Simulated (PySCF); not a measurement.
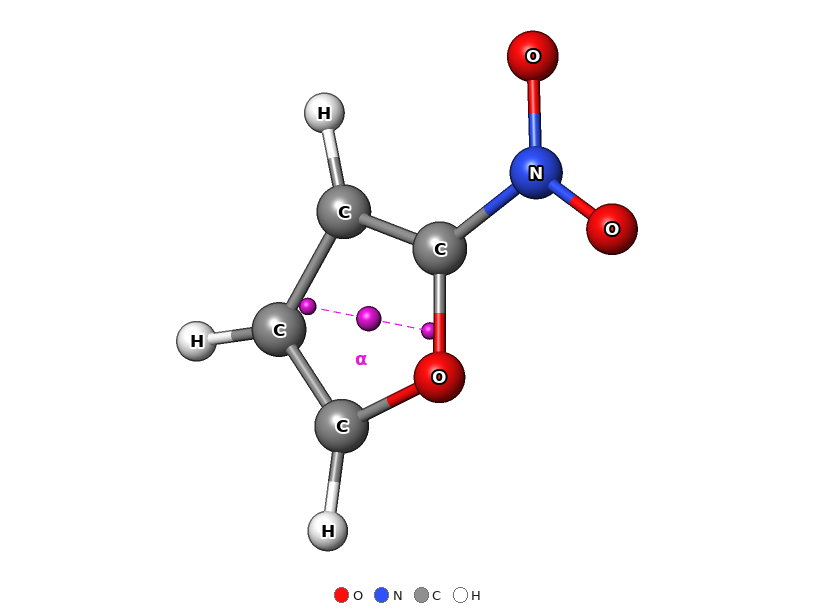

The small points mark where nucleus-independent chemical shifts (NICS) were computed: at the centre of each lettered ring and 1 Å above and below it. Computed geometry: PBE0-D3(BJ)/def2-SVP optimisation. No frequency run is at hand to confirm it as a minimum. Level of theory: GIAO ωB97X-D/pcSseg-1 NMR shielding, non-relativistic, IEF-PCM chloroform (PySCF 2.14.0).

Give NICS(0), NICS(1) and the out-of-plane component NICS(1)zz for each ring (means of the two sides).

```
ring  members  NICS(0)  NICS(1)  NICS(1)zz
   α      C4O    −11.9    −10.0      −24.4
```

Values in ppm.

Question: What do the values say about the ring currents?

Answer: Ring α: diatropic, as in an aromatic ring. NICS is one index among several.

Timing: the wB97X-D/pcSseg-1 NMR shielding run behind this (11 atoms in its input) took 16 s on one thread (processor not recorded).
